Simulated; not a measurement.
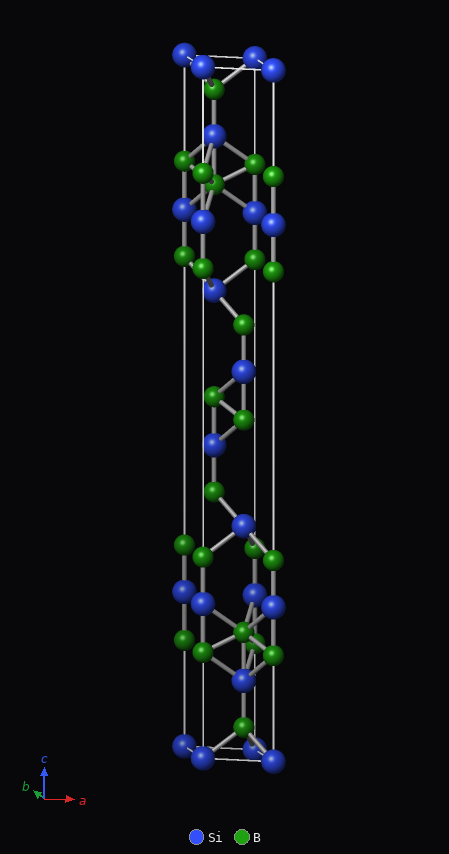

We look at a ball-and-stick model of the crystal slightly off an axis. The frame is the conventional unit cell; atoms at its boundary are shown with their periodic copies. Cell: a = 3.01 Å, b = 3.01 Å, c = 28.92 Å, α = 90.00°, β = 90.00°, γ = 120.00°.

Its origin is a structure type filled with these elements by a generator (whether the compound takes this form wasn't checked). Earlier steps of the study, as a rule a relaxation of our own, may have changed the cell and positions, so they can lie some per cent off the listed ones. It was the input of a calculation with the program.

What can be read from this drawing?

The material is Si3B4. It takes space group R-3m (No. 166) on a rhombohedral (trigonal R) lattice. Counting shared atoms by their share gives 9 Si, 12 B, or 21 atoms. Neighbours within bonding distance: Si 5 to 6 (mean 5.3) and B 4 to 7 (mean 5.5).

Theory: DFT PBE, scalar-relativistic, plane waves, PAW. Numerical settings: 420 eV cutoff, k-points about 0.20 Å⁻¹ apart, Gaussian smearing of 0.1 eV, no spin polarisation.

How large a gap does the method give, if there is one?

A metal: bands cross the Fermi level.

How are the electrons shared out in a Bader analysis?

Si +1.58 e; B -1.27 to -1.11 e.

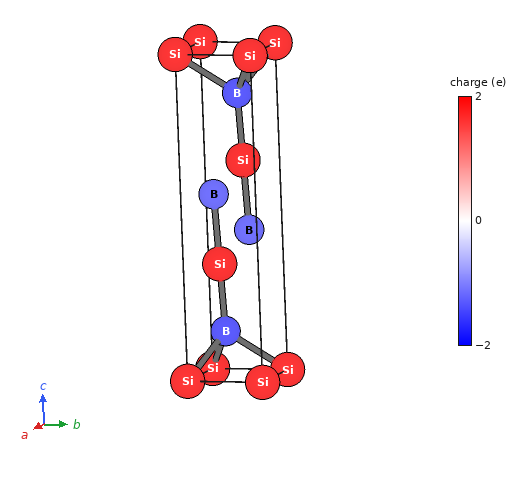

The atoms coloured by those charges. The run's cell of 7 atoms is drawn in a reduced setting, so axes and origin can differ from the first picture.

Is the structure relaxed at this level of theory?

Yes. All forces vanish to within 0.01 eV/Å. The pressure is 0.0 GPa, close to zero.

Cost: the PBE single point behind this (7 atoms in its input) took 2.5 min on one thread of Intel Xeon Platinum 8375C (Ice Lake), with a peak memory of 0.75 GiB. Command: `dft run input.yaml --threads 1 --pin off --max-ram 2560MiB --backend cpu --events-out ev --progress --plain --runs-dir out`. The host was shared, so the time is rough. The program was a development build.
